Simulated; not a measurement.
# The band structure of puckered GeS 3 layers

Puckered GeS 3 layers; a = 3.982 Å and b = 3.701 Å in the plane. The bands below were taken from a PBE calculation with spin–orbit coupling by the program (a plane-wave cutoff of 420 eV and 8 × 8 × 1 k-points). Zero is the top of the valence band.

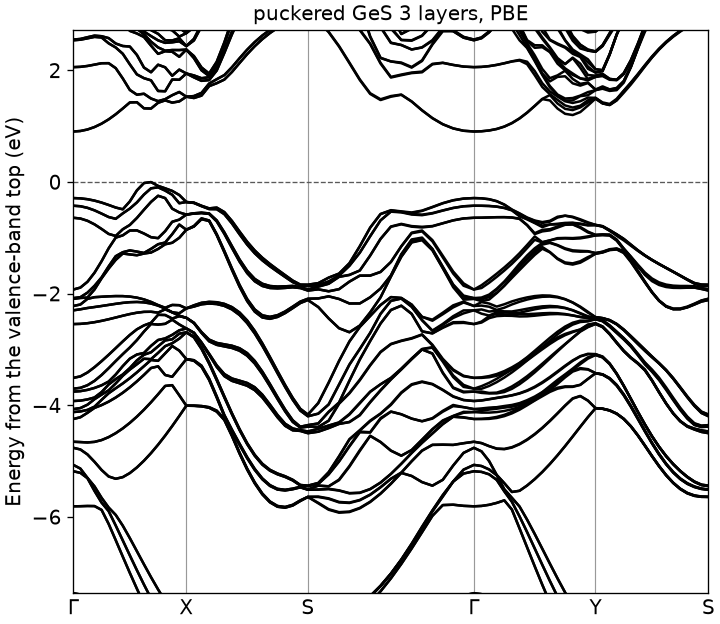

On the lines shown, the highest filled state is between X and Γ (about 31 % of the way from X), the lowest empty one at Γ. That makes an indirect gap of 0.91 eV. Vertical transitions start at 1.19 eV, at Γ. PBE as a rule gives too small a gap, so the measured one is probably larger.

| point | highest filled (eV) | lowest empty (eV) | difference (eV) |
| --- | --- | --- | --- |
| Γ | −0.29 | 0.91 | 1.19 |
| X | −0.36 | 1.53 | 1.89 |
| S | −1.84 | 3.00 | 4.84 |
| Y | −0.77 | 1.50 | 2.26 |

Some of these levels lie outside the frame of the plot.

Measured cost: 5 min on 4 threads of Intel Xeon Platinum 8559C (Emerald Rapids), shared host (SCF and bands, PBE, spin-orbit, GeS, 12 atoms, k-mesh 8×8×1, cutoff 420 eV).
